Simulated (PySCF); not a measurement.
## Frequency calculation of GeNH3

- system: GeNH3
- method: HF/cc-pVDZ-PP, RHF, core potentials cc-pvdz-pp (PySCF 2.14.0)

The geometry was optimised with HF/cc-pVDZ-PP symmetrised. Figures and captions count atoms from 1; the log counts them from 0 in places.

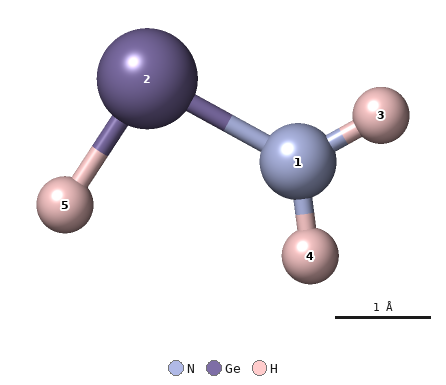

Figure 1. The structure as given in the input (ball-and-stick view, seen at a tilt; atoms are numbered from 1 in the order of the input). Sticks mark near contacts. Bond lengths as drawn: Ge–H 1.59 Å, Ge–N 1.81 Å and H–N 1.00 Å.

## Input (run.py)
```python
from pyscf import gto, symm
from pyscf.hessian import thermo

system = gto.M(
    atom=[
    ('N', (-0.822489, -1.217894, -0.139455)),
    ('Ge', (0.200627, 0.265140, 0.043181)),
    ('H', (-0.562335, -2.096468, 0.267365)),
    ('H', (-1.690050, -1.278375, -0.637818)),
    ('H', (-0.776730, 1.191094, -0.803631)),
],
    max_memory=1860,
    charge=0,
    ecp={'Ge': 'cc-pvdz-pp'},
    basis={'default': 'cc-pvdz-pp', 'N': 'cc-pvdz', 'H': 'cc-pvdz'},
    verbose=3,
)

mf = system.RHF()
mf.kernel()

e_final = mf.e_tot
print('E(%s) = %.9f' % ('HF', e_final))
hess = mf.Hessian().kernel()
modes = thermo.harmonic_analysis(system, hess)
thermo.dump_normal_mode(system, modes)
symm.geom.TOLERANCE = 1e-3  # for the symmetry number
th = thermo.thermo(mf, modes['freq_au'], 1200, 101325)
thermo.dump_thermo(system, th)
```

Machine: 1 thread of Intel Xeon @ 2.70GHz, 189 GiB of memory available, shared host.

Launch command:
```bash
OMP_NUM_THREADS=1 python run.py
```

## Log
```
converged SCF energy = -349.566799202277
E(HF) = -349.566799202
Mode                                 0                   1                   2
Irrep
Freq [cm^-1]                      472.0878            688.0287            718.3319
Reduced mass [au]                   1.2375              1.1266              1.0137
Force const [Dyne/A]                0.1625              0.3142              0.3082
Char temp [K]                     679.2293            989.9202           1033.5196
Normal mode                   x     y     z       x     y     z       x     y     z
       0   N                -0.06  0.03  0.10   -0.01 -0.07  0.01    0.00 -0.00 -0.00
       1  Ge                 0.00 -0.00 -0.00    0.01  0.02  0.00    0.00 -0.00 -0.01
       2   H                 0.29 -0.14 -0.49   -0.44 -0.29 -0.18   -0.30  0.15  0.51
       3   H                 0.33 -0.16 -0.56    0.02  0.43 -0.11    0.25 -0.12 -0.43
       4   H                -0.02  0.01  0.03   -0.38 -0.47 -0.09   -0.29  0.14  0.49
Mode                                 3                   4                   5
Irrep
Freq [cm^-1]                      741.6883            953.8530           1682.2029
Reduced mass [au]                   3.8966              1.1839              1.1184
Force const [Dyne/A]                1.2629              0.6347              1.8647
Char temp [K]                    1067.1243           1372.3821           2420.3155
Normal mode                   x     y     z       x     y     z       x     y     z
       0   N                 0.13  0.17  0.03   -0.06  0.06 -0.05   -0.05 -0.07 -0.01
       1  Ge                -0.03 -0.04 -0.00    0.01 -0.00  0.01    0.00  0.00  0.00
       2   H                 0.01  0.11 -0.03    0.30  0.24  0.11    0.57  0.26  0.26
       3   H                 0.15  0.37 -0.02   -0.09 -0.38  0.06    0.02  0.63 -0.17
       4   H                -0.12 -0.14 -0.03   -0.44 -0.57 -0.10   -0.02  0.01 -0.01
Mode                                 6                   7                   8
Irrep
Freq [cm^-1]                     1968.3581           3772.2722           3880.8636
Reduced mass [au]                   1.0215              1.0494              1.0989
Force const [Dyne/A]                2.3319              8.7982              9.7512
Char temp [K]                    2832.0291           5427.4598           5583.6987
Normal mode                   x     y     z       x     y     z       x     y     z
       0   N                 0.00  0.00  0.00   -0.03 -0.05 -0.00   -0.05  0.04 -0.04
       1  Ge                 0.01 -0.01  0.01    0.00  0.00  0.00   -0.00  0.00 -0.00
       2   H                -0.01 -0.01 -0.00   -0.20  0.60 -0.29    0.17 -0.59  0.27
       3   H                -0.00 -0.02  0.00    0.59  0.02  0.35    0.59  0.04  0.34
       4   H                -0.60  0.58 -0.53   -0.00  0.00 -0.00    0.00 -0.00  0.00
temperature 1200.0000 [K]
pressure 101325.00 [Pa]
Rotational constants [GHz] 130.08105 10.69574 9.88311
Symmetry number 1
Zero-point energy (ZPE) 0.03389 [Eh]   88988.328 [J/mol]
                           tot       elec      trans        rot        vib
Entropy [J/mol/K]       355.573      0.000    193.763    103.915     57.895
Cv [J/mol/K]             78.926      0.000     12.472     12.472     53.982
Cp [J/mol/K]             87.240      0.000     20.786     12.472     53.982
Internal energy [J/mol]                     14966.028  14966.028 127130.988
Internal energy [Eh]   -349.50698  -349.56680
Enthalpy [J/mol]                            24943.380  14966.028 127130.988
Enthalpy [Eh]          -349.50318
Gibbs free energy [J/mol]                  -207572.565 -109732.235  57657.394
Gibbs free energy [Eh] -349.66569
```

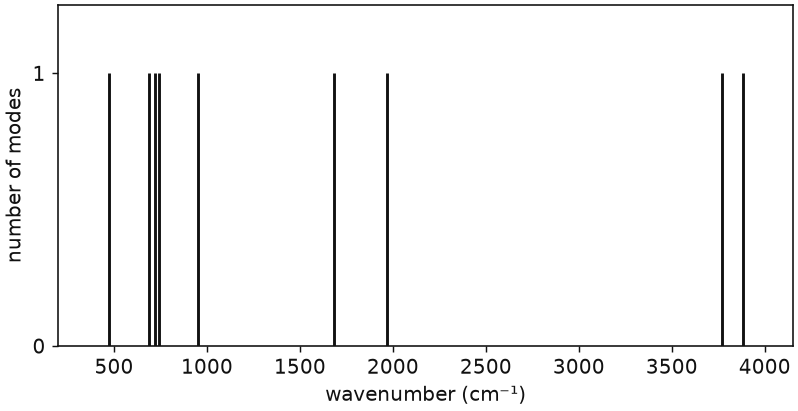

Figure 2. Harmonic vibrational wavenumbers from the force constants; neighbouring modes closer than 15 cm⁻¹ are counted in one stick. 9 modes from 472 to 3881 cm⁻¹, none imaginary.

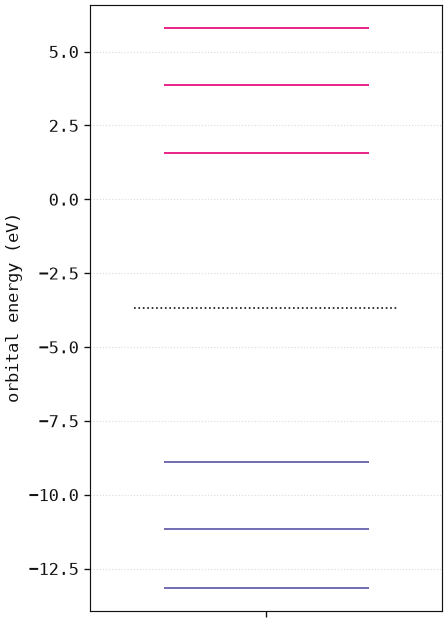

Figure 3. Orbital energies near the frontier; the dotted line parts filled from empty levels, and levels within 0.02 eV of each other stand side by side. Highest filled −8.91 eV, lowest empty 1.58 eV, 10.49 eV apart.

## Summary

```json
{"quantity": "outcome", "value": "converged"}
{"quantity": "total energy", "value": "−349.566799 hartree"}
{"quantity": "basis functions", "value": "52"}
{"quantity": "HOMO", "value": "−8.91 eV"}
{"quantity": "LUMO", "value": "1.58 eV"}
{"quantity": "zero-point energy", "value": "0.033894 hartree"}
{"quantity": "dipole moment", "value": "1.44 D"}
{"quantity": "wavenumbers, lowest and highest", "value": "472 and 3881 cm⁻¹"}
{"quantity": "wall time", "value": "36 s"}
{"quantity": "peak memory", "value": "0.13 GiB"}
```
